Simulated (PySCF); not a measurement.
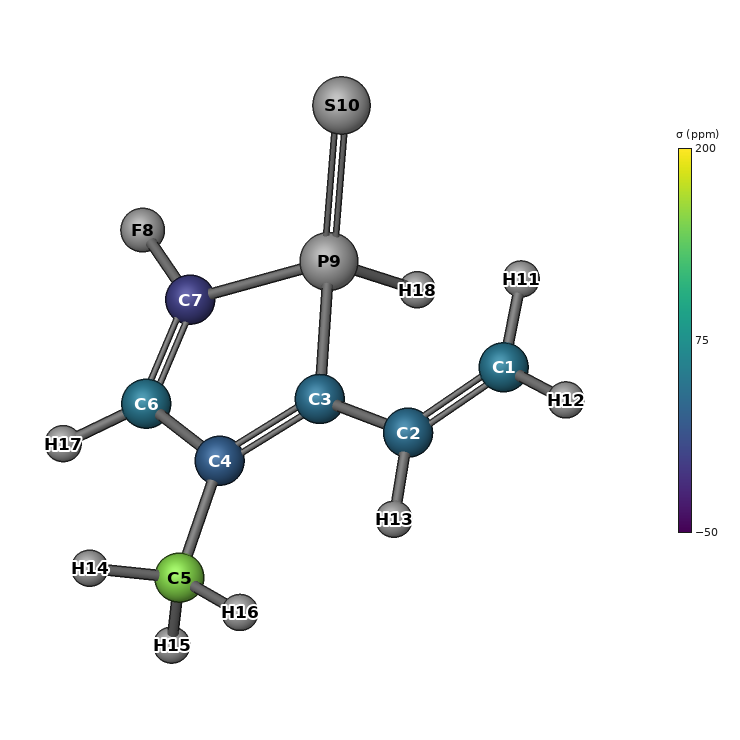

Atoms are coloured by their isotropic NMR shieldings (C only, the others grey). The computed structure is the end point of a PBE0-D3(BJ)/def2-SVP optimisation. No frequency run is at hand to confirm it as a minimum. Properties computed with GIAO WP04/pcSseg-1 NMR shielding, non-relativistic, gas phase (PySCF 2.14.0).

### Which C atom is the most shielded (lowest chemical shift)?

C5 (154.0 ppm).

### Which C atom is the least shielded (highest chemical shift)?

C7 (−1.4 ppm).

### How wide is the range of C shifts?

155.4 ppm.

List the isotropic NMR shieldings of the C atoms.

| atom | σ (ppm) |
| --- | --- |
| C1 | 47.0 |
| C2 | 39.4 |
| C3 | 40.7 |
| C4 | 24.5 |
| C5 | 154.0 |
| C6 | 48.3 |
| C7 | −1.4 |

The WP04/pcSseg-1 NMR shielding run behind this (18 atoms in its input) took 42 s (wall time) on one thread of Intel Xeon Platinum 8488C, with a peak memory of 1.2 GiB. The host was shared, so the time is rough.
